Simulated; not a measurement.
# Run report: GaN, geometry relaxation (part 1 of 2)

- system: GaN (6 atoms in the cell)
- method: DFT, PBEsol, plane waves, PAW, no spin polarisation

The structure was built on a prototype by a generator; it need not be a known phase. Figures and captions count atoms from 1; the log counts them from 0 in places.

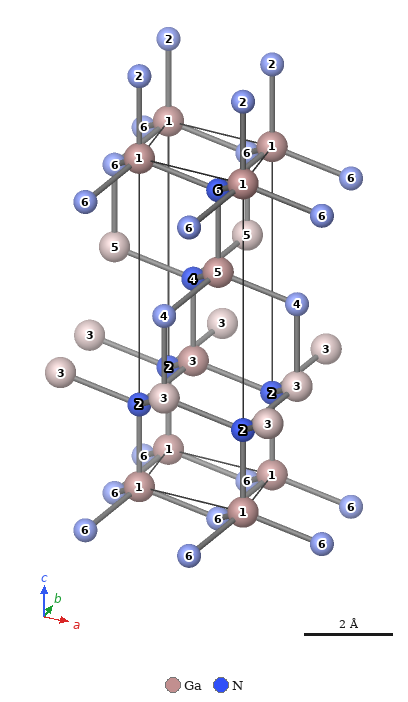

Figure 1. The input geometry (ball-and-stick view of the cell of the calculation, seen slightly off an axis; neighbours outside the cell are drawn fainter; atoms are numbered from 1 in the order of the input). Near neighbours in the crystal (not all of them lie inside the picture): Ga has 4 N at 1.94 to 1.95 Å; N has 4 Ga at 1.94 to 1.95 Å.

**Input**
```yaml
crystal:
  lattice:
    - [3.1826870465, 0.0, 0.0]
    - [-1.5913435232, 2.7562878346, 0.0]
    - [0.0, 0.0, 7.7786995161]
  atoms:
    - { symbol: Ga, position: [0.0, 0.0, 0.0] }
    - { symbol: "N", position: [0.0, 0.0, 0.25] }
    - { symbol: Ga, position: [0.3333333333, 0.6666666667, 0.3333333333] }
    - { symbol: "N", position: [0.3333333333, 0.6666666667, 0.5833333333] }
    - { symbol: Ga, position: [0.6666666667, 0.3333333333, 0.6666666667] }
    - { symbol: "N", position: [0.6666666667, 0.3333333333, 0.9166666667] }
basis:
  ecutwfc: 420
kpoints:
  mp_grid: { grid: [12, 12, 4] }
hamiltonian:
  xc: pbesol
scf:
  occupations: { method: gaussian, width: 0.02 }
output:
  forces: true
  eigenvalues: true
  stress: true
relax:
  adjacent_minimum: "off"
  f_tol: 0.01
  max_steps: 45
  cell: { stress_tol: 0.05 }
```

Run as:
```bash
dft run input.yaml --threads 1 --pin off --max-ram 2560MiB --backend cpu --events-out ev --progress --plain --runs-dir out
```

**The program's output**
```
Engine: dft, x86_64-unknown-linux-gnu
Pseudopotentials: kind: paw
Pseudopotential: Ga, paw, valence charge 13, recommended cutoff 420 eV (normal), Ga.paw
Pseudopotential: N, paw, valence charge 5, recommended cutoff 420 eV (normal), N.paw
Functional definition: PBEsol
  exchange = pbesol_x
  correlation = pbesol_c
Crystal: 6 atoms, lattice volume = 68.238 Å³
Basis set: ecut = 420 eV, 1357 PW (Γ), exchange–correlation on 48×48×108 points (8 copies of the dense FFT grid, shifted against one another)
Bands: 33, of which v1, the nominal top of the filled ones, is band 27 counted from 1 (26 counted from 0)
Symmetry: 18 space group operations
Space group: R3m (ITA 160), of the structure as read, at distance tolerance 4.1e-5 Å
k-points: 69 of 576 (time reversal used)
Non-local potential: Ga, projectors of the file, l = 0: 2, l = 1: 2, l = 2: 3, l = 3: 1
Non-local potential: N, projectors of the file, l = 0: 2, l = 1: 2, l = 2: 1
PAW form: soft (Blöchl's): semilocal exchange-correlation on the pseudo side does not see the compensation charge
PAW frozen core: Ga, regenerated for the run's functional, and the local potential with it (the file was generated under x = pbe(κ = 0.804, μ = 0.2195149727645171), c = pbe(β = 0.06672455060314922))
PAW frozen core: N, regenerated for the run's functional, and the local potential with it (the file was generated under x = pbe(κ = 0.804, μ = 0.2195149727645171), c = pbe(β = 0.06672455060314922))
PAW one-centre angular grid: Ga, 590 points (default); XC on 64 Gauss nodes
PAW one-centre angular grid: N, 110 points (default); XC on 64 Gauss nodes
Initial density: superposition of atomic densities (neutral atoms: chi_scale 0, normalization atom), corrected by the library's trained network
Initial wavefunctions: pseudopotential atomic-orbital guess
Functional: x = pbesol(κ = 0.804, μ = 0.12345679012345678), c = pbesol(β = 0.046)
SCF iter   1: F=—  HF=-12368.533809 eV  |F-HF|=—  |Δ(HF+E_count)|=         —  Δρ=1.23e-2  dr2=1.00e-1  ethr=1.77e-3  ⟨swp⟩=6.1  Hψ=8421  notcnv=0
preconditioner: auto → Resta (q_TF=auto, 2.624 Å⁻¹)  ε∞=5.0  [insulator: Δε(μ)=1.605 eV  Ē_g=16.452 eV  σ=0.020 eV  W_gap=1.00  n_scr=24 (ndim 8)  ℏωp=33.0 eV  f_vac=0.001  D(μ)=0.00/eV (n_scr^D=0)  ε∞_Penn≈5.0]
SCF iter   2: F=—  HF=-12368.505461 eV  |F-HF|=—  |Δ(HF+E_count)|=   2.83e-2  Δρ=1.87e-3  dr2=2.43e-3  ethr=1.86e-4  ⟨swp⟩=2.1  Hψ=3566  notcnv=0  defer=98
SCF iter   3: F=—  HF=-12368.505147 eV  |F-HF|=—  |Δ(HF+E_count)|=   3.13e-4  Δρ=8.86e-4  dr2=4.26e-4  ethr=4.50e-6  ⟨swp⟩=2.2  Hψ=3004  notcnv=0  defer=98
SCF iter   4: F=—  HF=-12368.505175 eV  |F-HF|=—  |Δ(HF+E_count)|=   2.72e-5  Δρ=1.81e-4  dr2=2.41e-5  ethr=7.88e-7  ⟨swp⟩=2.4  Hψ=4091  notcnv=0  defer=98
SCF iter   5: F=—  HF=-12368.505136 eV  |F-HF|=—  |Δ(HF+E_count)|=   3.85e-5  Δρ=1.18e-4  dr2=5.45e-6  ethr=4.47e-8  ⟨swp⟩=2.0  Hψ=4027  notcnv=0  defer=98
SCF iter   6: F=-12368.505139 eV  HF=-12368.505139 eV  |F-HF|=4.65e-8  |Δ(HF+E_count)|=   3.36e-6  Δρ=1.46e-5  dr2=8.40e-8  ethr=1.85e-10  ⟨swp⟩=7.0  Hψ=10832  notcnv=0
SCF 1 converged in 6 iterations: F = -12368.505139 eV  dr2 = 8.40e-8
  greatest PAW one-centre occupation: 0.995 electrons in one spin orbital (limit 2), on the Ga atom at site 4 (counted from 0), in its partial waves of l = 2
relax step   1: F+E_penalty+E_count = -12368.50513944 eV  Δ(F+E_penalty+E_count) = +0.000e0 eV  max|allowed force component| = 2.174e-2 eV/Å  Δτ_max = 0.0000 Å  P = +0.053 GPa  Ω = 68.238 Å³  (6 SCF iters, dr2 threshold 1.00e-7 eV, accepted)
Crystal: 6 atoms, lattice volume = 68.249 Å³
Basis set: ecut = 420 eV, 1359 PW (Γ), exchange–correlation on 48×48×108 points (8 copies of the dense FFT grid, shifted against one another)
Initial density: handed on by an earlier stage of this run
Initial wavefunctions: those handed on with the density
iter 1 solved again at ethr=2.84e-8 eV; its pass at ethr=3.10e-3 eV (dr2=1.54e-5 eV) is discarded
SCF iter   1: F=—  HF=-12368.505351 eV  |F-HF|=—  |Δ(HF+E_count)|=         —  Δρ=3.00e-4  dr2=2.25e-5  ethr=2.84e-8  ⟨swp⟩=2.2  Hψ=10262  notcnv=0
preconditioner: auto → Resta (q_TF=auto, 2.624 Å⁻¹)  ε∞=5.0  [insulator: Δε(μ)=1.702 eV  Ē_g=16.475 eV  σ=0.020 eV  W_gap=1.00  n_scr=24 (ndim 8)  ℏωp=33.0 eV  f_vac=0.000  D(μ)=0.00/eV (n_scr^D=0)  ε∞_Penn≈5.0]
SCF iter   2: F=—  HF=-12368.505324 eV  |F-HF|=—  |Δ(HF+E_count)|=   2.67e-5  Δρ=1.58e-4  dr2=7.25e-6  ethr=2.84e-8  ⟨swp⟩=1.0  Hψ=2277  notcnv=0
SCF iter   3: F=-12368.505321 eV  HF=-12368.505321 eV  |F-HF|=2.03e-7  |Δ(HF+E_count)|=   2.37e-6  Δρ=2.12e-5  dr2=3.38e-7  ethr=1.11e-9  ⟨swp⟩=2.3  Hψ=8661  notcnv=0
SCF 2 converged in 3 iterations: F = -12368.505321 eV  dr2 = 3.38e-7
relax step   2: F+E_penalty+E_count = -12368.50532122 eV  Δ(F+E_penalty+E_count) = -1.818e-4 eV  max|allowed force component| = 1.995e-2 eV/Å  Δτ_max = 0.0008 Å  P = +0.022 GPa  Ω = 68.249 Å³  energy of the carried Pulay correction = -3.675e-5 eV  (3 SCF iters, dr2 threshold 6.00e-7 eV, accepted)
Crystal: 6 atoms, lattice volume = 68.255 Å³
iter 1 solved again at ethr=3.64e-9 eV; its pass at ethr=3.10e-3 eV (dr2=1.97e-6 eV) is discarded
SCF iter   1: F=—  HF=-12368.505352 eV  |F-HF|=—  |Δ(HF+E_count)|=         —  Δρ=7.28e-5  dr2=1.97e-6  ethr=3.64e-9  ⟨swp⟩=2.3  Hψ=8694  notcnv=0
preconditioner: auto → Resta (q_TF=auto, 2.624 Å⁻¹)  ε∞=5.0  [insulator: Δε(μ)=1.701 eV  Ē_g=16.474 eV  σ=0.020 eV  W_gap=1.00  n_scr=24 (ndim 8)  ℏωp=33.0 eV  f_vac=0.000  D(μ)=0.00/eV (n_scr^D=0)  ε∞_Penn≈5.0]
SCF iter   2: F=—  HF=-12368.505330 eV  |F-HF|=—  |Δ(HF+E_count)|=   2.18e-5  Δρ=3.31e-5  dr2=3.56e-7  ethr=3.64e-9  ⟨swp⟩=2.3  Hψ=3296  notcnv=0
SCF iter   3: F=—  HF=-12368.505330 eV  |F-HF|=—  |Δ(HF+E_count)|=   8.46e-8  Δρ=8.36e-6  dr2=3.43e-8  ethr=6.60e-10  ⟨swp⟩=2.3  Hψ=4109  notcnv=0
SCF iter   4: F=-12368.505330 eV  HF=-12368.505330 eV  |F-HF|=1.75e-9  |Δ(HF+E_count)|=   2.19e-9  Δρ=2.61e-6  dr2=3.98e-9  ethr=6.16e-11  ⟨swp⟩=4.0  Hψ=8094  notcnv=0
SCF 3 converged in 4 iterations: F = -12368.505330 eV  dr2 = 3.98e-9
relax step   3: F+E_penalty+E_count = -12368.50533013 eV  Δ(F+E_penalty+E_count) = -8.906e-6 eV  max|allowed force component| = 1.257e-2 eV/Å  Δτ_max = 0.0003 Å  P = +0.003 GPa  Ω = 68.255 Å³  energy of the carried Pulay correction = -5.730e-5 eV  (4 SCF iters, dr2 threshold 3.33e-8 eV, accepted)
Crystal: 6 atoms, lattice volume = 68.256 Å³
iter 1 solved again at ethr=6.30e-9 eV; its pass at ethr=3.10e-3 eV (dr2=3.40e-6 eV) is discarded
SCF iter   1: F=—  HF=-12368.505370 eV  |F-HF|=—  |Δ(HF+E_count)|=         —  Δρ=1.07e-4  dr2=3.52e-6  ethr=6.30e-9  ⟨swp⟩=2.0  Hψ=8751  notcnv=0
preconditioner: auto → Resta (q_TF=auto, 2.624 Å⁻¹)  ε∞=5.0  [insulator: Δε(μ)=1.702 eV  Ē_g=16.474 eV  σ=0.020 eV  W_gap=1.00  n_scr=24 (ndim 8)  ℏωp=33.0 eV  f_vac=0.000  D(μ)=0.00/eV (n_scr^D=0)  ε∞_Penn≈5.0]
SCF iter   2: F=—  HF=-12368.505347 eV  |F-HF|=—  |Δ(HF+E_count)|=   2.23e-5  Δρ=5.47e-5  dr2=1.05e-6  ethr=6.30e-9  ⟨swp⟩=1.0  Hψ=2277  notcnv=0
SCF iter   3: F=—  HF=-12368.505347 eV  |F-HF|=—  |Δ(HF+E_count)|=   2.01e-7  Δρ=6.54e-6  dr2=2.54e-8  ethr=1.94e-9  ⟨swp⟩=2.1  Hψ=3973  notcnv=0
SCF iter   4: F=—  HF=-12368.505347 eV  |F-HF|=—  |Δ(HF+E_count)|=   5.24e-9  Δρ=3.49e-6  dr2=4.97e-9  ethr=2.07e-11  ⟨swp⟩=4.0  Hψ=8139  notcnv=0
SCF iter   5: F=-12368.505347 eV  HF=-12368.505347 eV  |F-HF|=1.64e-10  |Δ(HF+E_count)|=   6.80e-9  Δρ=7.02e-7  dr2=2.96e-10  ethr=9.20e-12  ⟨swp⟩=4.0  Hψ=8088  notcnv=0
SCF 4 converged in 5 iterations: F = -12368.505347 eV  dr2 = 2.96e-10
relax step   4: F+E_penalty+E_count = -12368.50534724 eV  Δ(F+E_penalty+E_count) = -1.711e-5 eV  max|allowed force component| = 1.104e-4 eV/Å  Δτ_max = 0.0005 Å  P = +0.001 GPa  Ω = 68.256 Å³  energy of the carried Pulay correction = -5.938e-5 eV  (5 SCF iters, dr2 threshold 1.12e-8 eV, accepted)
Initial wavefunctions: pseudopotential atomic-orbital guess (no wavefunctions were taken with the density)
iter 1 solved again at ethr=1.78e-8 eV; its pass at ethr=3.10e-3 eV (dr2=9.60e-6 eV) is discarded
SCF iter   1: F=—  HF=-12368.505452 eV  |F-HF|=—  |Δ(HF+E_count)|=         —  Δρ=8.99e-6  dr2=5.22e-9  ethr=1.78e-8  ⟨swp⟩=3.0  Hψ=14965  notcnv=0
SCF iter   2: F=—  HF=-12368.505430 eV  |F-HF|=—  |Δ(HF+E_count)|=   2.18e-5  Δρ=4.98e-6  dr2=1.82e-9  ethr=9.66e-12  ⟨swp⟩=2.2  Hψ=4161  notcnv=0
SCF iter   3: F=—  HF=-12368.505430 eV  |F-HF|=—  |Δ(HF+E_count)|=   6.46e-9  Δρ=8.30e-7  dr2=1.32e-10  ethr=3.36e-12  ⟨swp⟩=2.0  Hψ=4108  notcnv=0
SCF iter   4: F=-12368.505430 eV  HF=-12368.505430 eV  |F-HF|=0.00e0  |Δ(HF+E_count)|=  1.82e-12  Δρ=1.72e-7  dr2=6.80e-12  ethr=1.00e-12  ⟨swp⟩=4.2  Hψ=8235  notcnv=0
SCF 5 converged in 4 iterations: F = -12368.505430 eV  dr2 = 6.80e-12
relax step   5: F+E_penalty+E_count = -12368.50543038 eV  Δ(F+E_penalty+E_count) = -8.314e-5 eV  max|allowed force component| = 1.108e-5 eV/Å  Δτ_max = 0.0000 Å  P = +0.002 GPa  Ω = 68.256 Å³  stress off target by 9.45e-3 GPa  SCF on the basis re-selected at this cell (its energy is not comparable with the rows above)  (4 SCF iters)
```

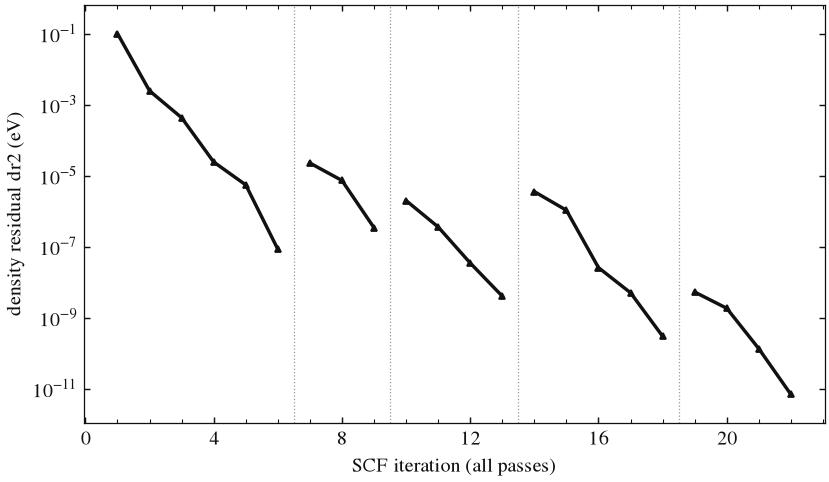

Figure 2. Convergence of the self-consistent field: density residual dr2 against the SCF iteration. The dotted lines part the SCF passes of the relaxation: geometry steps, rejected trials and re-solves on a re-selected basis. The 5 passes take 3 to 6 iterations each, 22 in all.

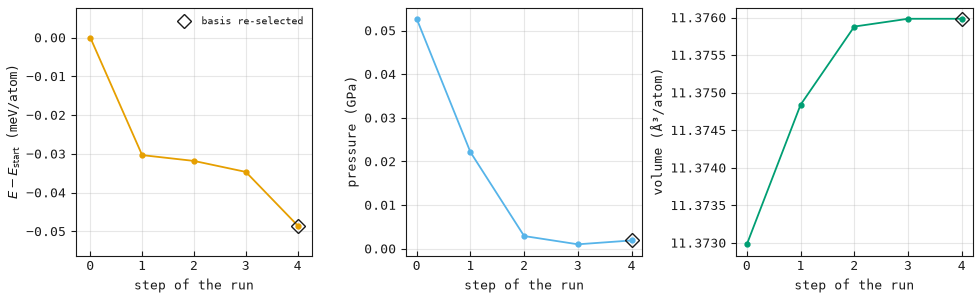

Figure 3. Progress of the relaxation, step by step (the first geometry is step 0 here and step 1 in the log). After 3 geometry steps the energy has fallen by next to nothing (0.0 meV per atom). The largest force component goes from 0.022 to under 0.0001 eV/Å. Pressure: 0.05 GPa at the start and 0.00 GPa at the end. The atoms keep their places relative to the cell (all moves are under 0.005 Å). The space group stays F-43m (No. 216). A last SCF at the same geometry on a re-selected plane-wave basis shifts the energy by next to nothing (0.0 meV per atom).
